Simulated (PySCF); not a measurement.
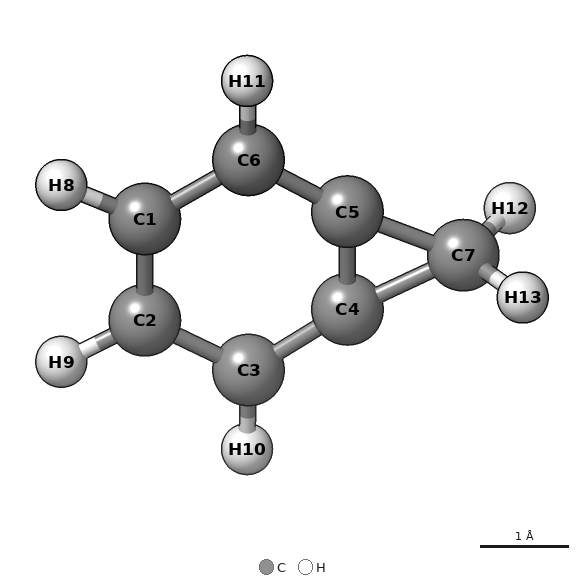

Atoms carry their numbers in the input. Computed geometry: PBE0-D3(BJ)/def2-SVP optimisation. No frequency run is at hand to confirm it as a minimum.

List the bonds and their lengths.

```json
{"bond": "C1–C2", "length (Å)": "1.401", "order": "aromatic"}
{"bond": "C1–C6", "length (Å)": "1.410", "order": "aromatic"}
{"bond": "C1–H8", "length (Å)": "1.093", "order": "single"}
{"bond": "C2–C3", "length (Å)": "1.410", "order": "aromatic"}
{"bond": "C2–H9", "length (Å)": "1.093", "order": "single"}
{"bond": "C3–C4", "length (Å)": "1.378", "order": "aromatic"}
{"bond": "C3–H10", "length (Å)": "1.093", "order": "single"}
{"bond": "C4–C5", "length (Å)": "1.352", "order": "aromatic"}
{"bond": "C4–C7", "length (Å)": "1.493", "order": "single"}
{"bond": "C5–C6", "length (Å)": "1.378", "order": "aromatic"}
{"bond": "C5–C7", "length (Å)": "1.493", "order": "single"}
{"bond": "C6–H11", "length (Å)": "1.093", "order": "single"}
{"bond": "C7–H12", "length (Å)": "1.101", "order": "single"}
{"bond": "C7–H13", "length (Å)": "1.101", "order": "single"}
```

Cost: the PBE0-D3(BJ)/def2-SVP geometry optimisation behind this (13 atoms in its input) needed 45 s of wall time on one thread (processor not recorded).
